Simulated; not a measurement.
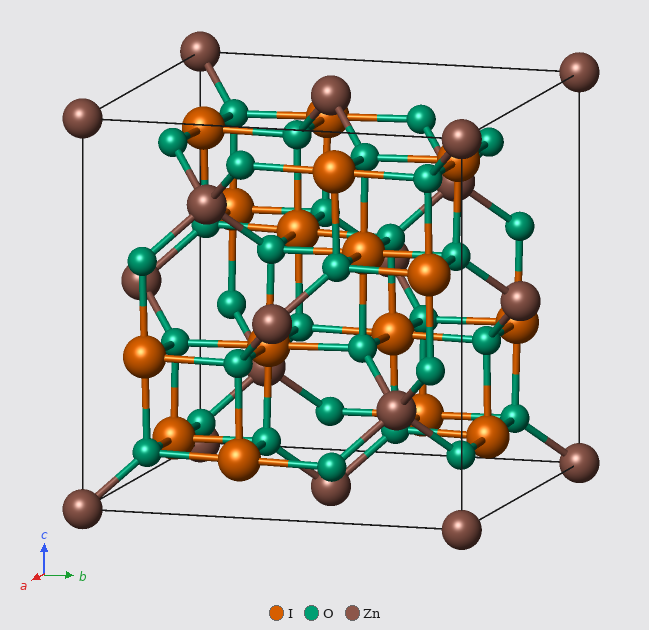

Shown here is a ball-and-stick view of the crystal, taken slightly off an axis. Lines trace the edges of the conventional unit cell. Cell: a = 10.64 Å, b = 10.64 Å, c = 10.64 Å, α = 90.00°, β = 90.00°, γ = 90.00°.

Where the cell comes from: a generated cell, made by putting these elements into a known structure type (the compound may or may not exist in this form). No relaxation was applied. It went into a calculation with the program.

Question: What is this?

Answer: The stoichiometry is ZnI₂O₄. It is face-centred cubic, space group Fd-3m (No. 227). It belongs to the family called spinel. With Z = 8, the cell contains 8 Zn, 16 I, 32 O. Within bonding distance, the neighbour counts come to Zn 4, I 6 and O 4.

Level of theory and settings: unnamed code, DFT, PAW plane waves, PBEsol, a basis cut at 420 eV, k-points about 0.17 Å⁻¹ apart, Fermi-Dirac smearing of 0.1 eV, no spin polarisation.

Question: Predict the gap.

Answer: A metal: bands cross the Fermi level.

Question: What net charge does each kind of atom have (Bader)?

Answer: Zn +1.05 e; I +1.06 e; O -0.79 e.

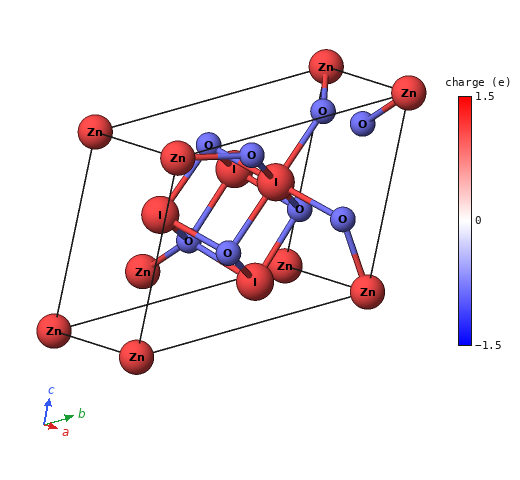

The atoms coloured by those charges. The run's cell of 14 atoms is drawn, so axes and origin can differ from the first picture.

Question: Does the calculation find this structure at rest?

Answer: No. The largest force is 0.41 eV/Å, on O. The pressure is -15.4 GPa, so the cell would contract.

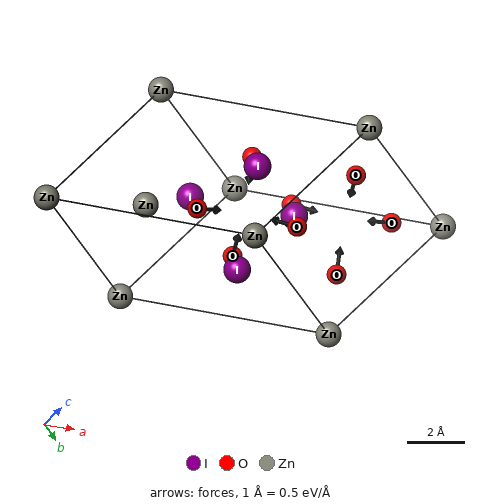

The forces as arrows. The run's cell of 14 atoms is drawn, so axes and origin can differ from the first picture.

Time and hardware: the run behind this (14 atoms in its input) took 98 s of wall time on one thread (processor not recorded). The program was a development build.
